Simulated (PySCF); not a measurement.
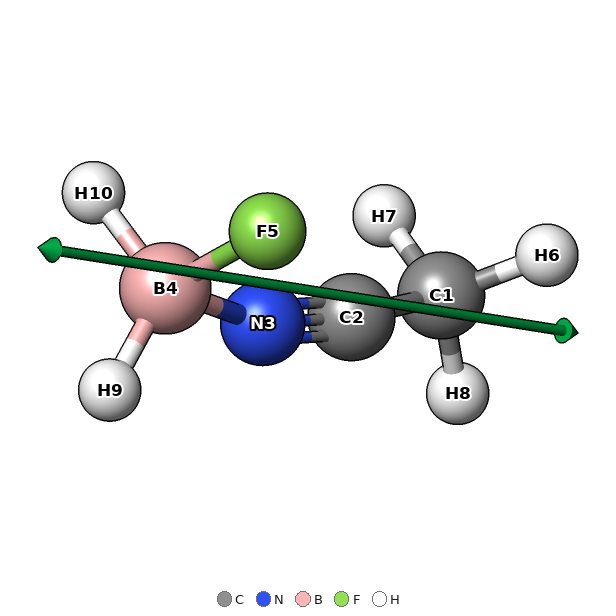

The double arrow shows the direction of the transition dipole to excited singlet state 2 (its length means nothing). Geometry: a frame of a GFN2-xTB molecular-dynamics simulation, not a minimum. Properties computed with TDDFT PBE0/def2-SVPD, vertical, gas phase, core orbitals frozen in the response (PySCF 2.14.0).

How is the transition polarised?

Nearly parallel to the C2–N3 bond.

Where does the transition lie, and how strong is it?

5.24 eV (237 nm), oscillator strength 0.13, mainly HOMO → LUMO+1 (weight 0.95); transition dipole 2.53 D.

The TDDFT PBE0/def2-SVPD run behind this (10 atoms in its input) took 30 s (wall time) on one thread (processor not recorded).
